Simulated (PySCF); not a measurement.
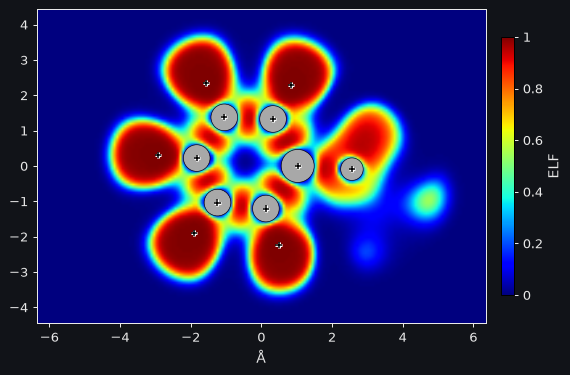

The electron localisation function on a plane through atoms (crosses mark nuclei in the plane; grey discs cover the cores).

Level of theory: PBE0/pcSseg-1, SCF density, gas phase, non-relativistic (PySCF).

Candidates:
A. C$_{4}$H$_{5}$BCl$_{2}$S (SMILES CC#CCSB(Cl)Cl)
B. C$_{6}$H$_{9}$BN (SMILES CN[b-]1ccccc1) (charge −1)
C. C$_{3}$H$_{5}$F$_{3}$O$_{2}$S (SMILES CCS(=O)(=O)C(F)(F)F)

Question: Which system is this?

Answer: Candidate B: C$_{6}$H$_{9}$BN on the plane of atoms C6, C7 and C8, which holds N, B, C and H. C–C (1.38 Å): the ELF peaks at about 0.95 between the atoms, as expected for localised, covalent bonding. C–B (1.50 Å): the ELF peaks at about 0.95 between the atoms; localised, covalent bonding.

Cost: 3 timed runs behind this (PBE0/pcSseg-1 NMR shielding; inputs of 13 to 17 atoms) took 24 to 56 s of wall time each, on one thread of Arm Neoverse N1 or Arm Neoverse V2. The hosts were shared with other jobs, which can slow a run.
